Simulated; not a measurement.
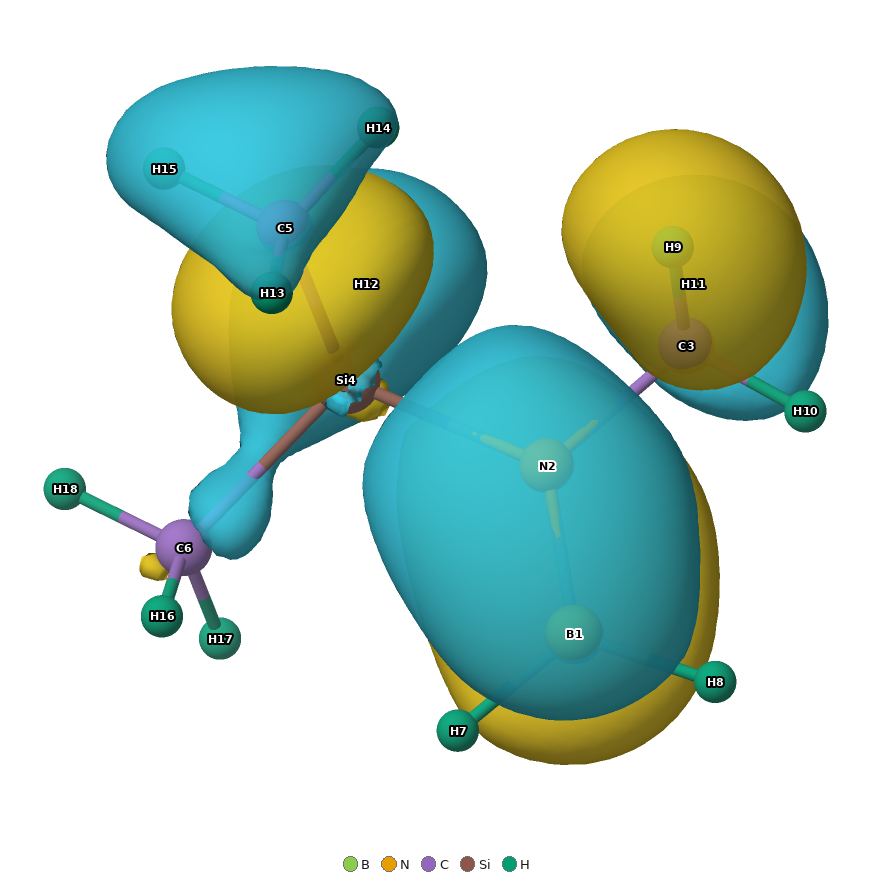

C$_{3}$H$_{12}$BNSi (SMILES BN(C)[SiH](C)C). The HOMO at ±0.06 Å⁻³ᐟ² (yellow and cyan are the two phases), seen at a tilt.

Geometry: PBE0-D4/def2-TZVP.

These are results of RKS PBE0-D4/def2-TZVPP, not measurements.

```xyz
18

B    -0.9731   -0.0668    1.8566
N    -0.0312   -0.5043    0.9284
C     1.1031   -1.3235    1.3396
Si   -0.0924   -0.1145   -0.7905
C     1.3431    0.9946   -1.2360
C    -1.7131    0.6638   -1.2659
H    -1.8929    0.6116    1.4996
H    -0.8511   -0.3755    3.0106
H     2.0526   -0.8054    1.1715
H     1.0260   -1.5561    2.4020
H     1.1330   -2.2628    0.7782
H     0.0771   -1.4133   -1.5079
H     1.2691    1.9517   -0.7128
H     2.3030    0.5408   -0.9794
H     1.3503    1.1958   -2.3106
H    -1.8476    1.6385   -0.7930
H    -2.5585    0.0318   -0.9880
H    -1.7351    0.8050   -2.3504
```

What is the character of this orbital?

By Hirshfeld shares it lies mainly on N2 (about 40 %), B1 (about 15 %), Si4 (about 10 %), C5 (about 10 %) and C3 (about 10 %). Its energy is −7.70 eV.

The PBE0-D4/def2-TZVPP single point behind this (18 atoms in its input) took 6 s of wall time on 4 threads of Arm Neoverse V2. Launch command: `dft run in.yaml --threads 4 --pin off --events-out ev --progress --plain --max-ram 11315MiB`. The host was shared, so the time is rough. The program was a development build.
